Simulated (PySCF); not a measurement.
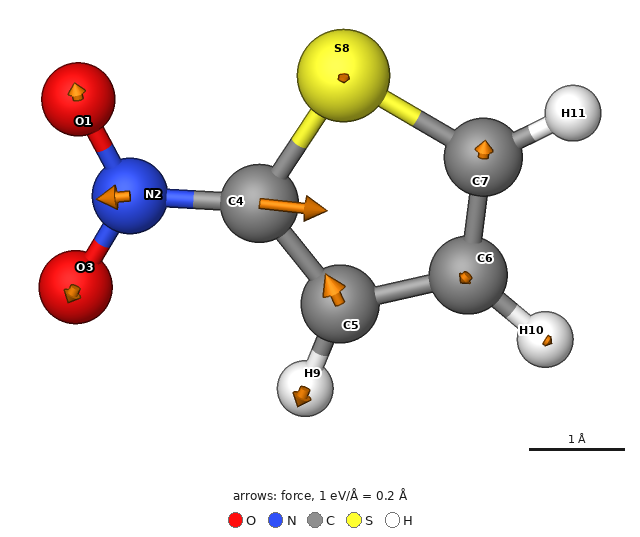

Starting geometry of C4H3NO2S with the computed forces as orange arrows. Style: ball-and-stick. Shown at a tilt.

The start comes from GFN2-xTB. Its atoms were then displaced at random by about 0.01 Å.

These are results of PBE0-D3(BJ)/def2-SVP geometry optimisation, gas phase in PySCF, not measurements. 

> Is this structure relaxed? If not, where do the atoms go?

It isn't relaxed: the largest force vector, on C4, is 3.66 eV/Å. The final displacements follow the starting forces only in part (cosine between the two patterns 0.69). The energy falls by 3.45 kcal/mol in 11 geometry steps. C4 moves most after the best rigid fit: 0.041 Å. By element the largest moves are C 0.041 Å, H 0.040 Å, N 0.030 Å, O 0.030 Å, S 0.018 Å. Near-neighbour distances that change, for instance: N2–C4 1.368 → 1.436 Å, C4–C5 1.401 → 1.372 Å, C5–H9 1.060 → 1.089 Å, C4–S8 1.741 → 1.720 Å. Among the angles between lasting bonds that change: N2–C4–C5 128.9° → 126.5°, C5–C4–S8 111.6° → 113.7°. The run took 82 s on 1 thread of Arm Neoverse V2, on a shared host.
